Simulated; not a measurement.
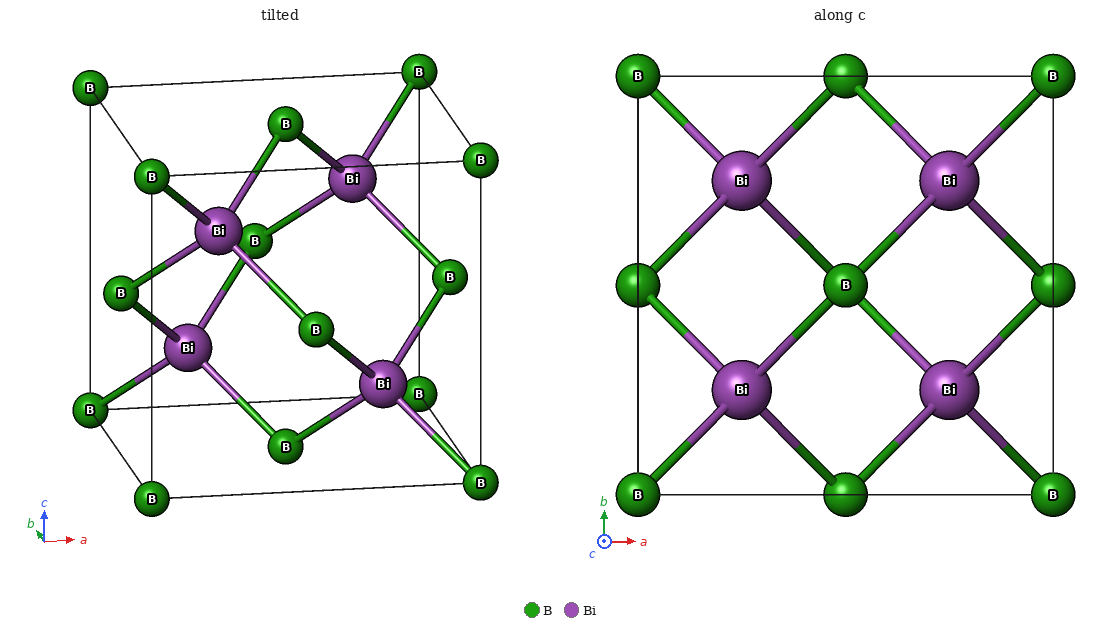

Structure drawing (ball-and-stick), viewed slightly off an axis and along the c axis. Atoms at the boundary of the drawn cell (a repeat of the simulation cell) (the box) are drawn once for each face, edge or corner they touch.

BiB, a = 5.462 Å, b = 5.506 Å, c = 5.462 Å, α = 90.00°, β = 90.00°, γ = 90.00°. Strictly the space group is I-4m2 (No. 119, within 0.01 Å). It is a distorted form of a face-centred cubic structure, space group F-43m (No. 216) within 0.25 Å: zinc blende (sphalerite type). Provenance: a structure type filled with these elements by a generator (whether the compound takes this form wasn't checked). The cell was then strained or its atoms displaced on purpose. The program was used for an electronic-structure calculation on it.

This one geometry was computed with an electronic-structure code (DFT, plane waves, PAW) at three levels of theory: PBE, r2SCAN and HSE06. It was relaxed with r2SCAN and then strained.

Which level gives the highest pressure at this volume, and what does that say about its equilibrium volume?

Answer. Highest: PBE (1.9 GPa), which points to the largest equilibrium volume. Lowest, with the smallest volume: HSE06 (-1.2 GPa). Levels within 0.5 GPa of each other can't be told apart.

How does the band gap change with the level of theory?

Answer. PBE: a gap of 0.32 eV, direct; r2SCAN: a gap of 0.42 eV, direct; HSE06: a gap of 0.95 eV, direct.

Collect the results in a table.

Answer.
| level | cutoff (eV) | k-mesh of the run's cell | gap (eV) | pressure (GPa) |
| --- | --- | --- | --- | --- |
| PBE | 420 | 8×8×8 | 0.32 | 1.9 |
| r2SCAN | 500 | 8×8×8 | 0.42 | 0.6 |
| HSE06 | 420 | 6×6×6 | 0.95 | -1.2 |

Gaps are taken on the k-mesh, the band path or extra points of each run.

Wall time of the runs with 2 atoms in the input: PBE single point, 5 s; r2SCAN single point, 7.3 s; HSE06 single point, 3 min. They ran on 4 threads of Intel Xeon at 2.5 GHz (Skylake/Cascade Lake). Launch command: `dft run input.yaml --threads 4 --pin off --max-ram 4608MiB --backend cpu --events-out ev --progress --plain --runs-dir out`. Each time covers all that its run computed. The hosts were shared, so the times are rough. The program was a development build.
